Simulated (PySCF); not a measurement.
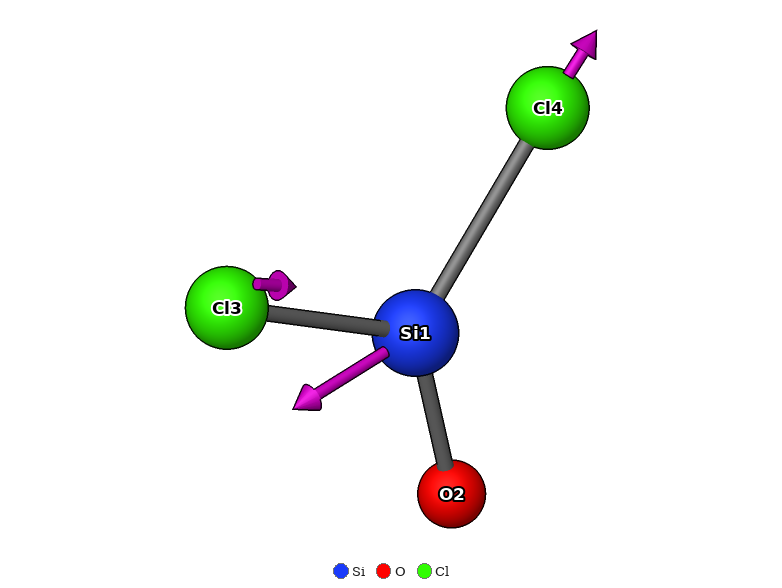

The arrows show one normal mode. Harmonic vibrations computed with RKS-based PBE0, Si def2-TZVP, O def2-TZVP, Cl def2-TZVP; non-relativistic; density fitting (PySCF 2.14.0) at a stationary point of the same level.

Question: Estimate its harmonic wavenumber.

Answer: 647 cm⁻¹, infrared intensity 237 km/mol; it is mode 5 of 6 counted from the lowest.

The PySCF run behind this (4 atoms in its input) took 2.3 min on 4 threads of Arm Neoverse V1. The host was shared, so the time is rough.
